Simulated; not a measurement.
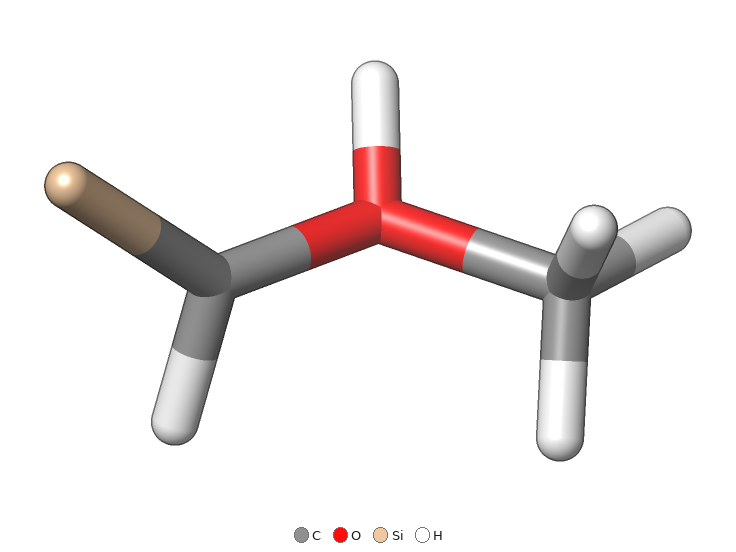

State: charge +1, singlet. The geometry was computed by an optimisation with PBE0-D4/def2-TZVP. No frequency run is at hand to confirm it as a minimum. Level of theory: RKS PBE0-D4/def2-TZVPP.

What does the calculation give?

The species is C₂H₅OSi⁺.
- HOMO energy (Kohn–Sham orbital): −11.85 eV
- LUMO energy (Kohn–Sham orbital): −7.93 eV
- HOMO–LUMO gap: 3.92 eV
- dispersion correction: −11.6 kJ/mol

Time and hardware: the PBE0-D4/def2-TZVPP run behind this (9 atoms in its input) took 3.3 s on 2 threads of Arm Neoverse V1. The host was shared, and the program was a development build.
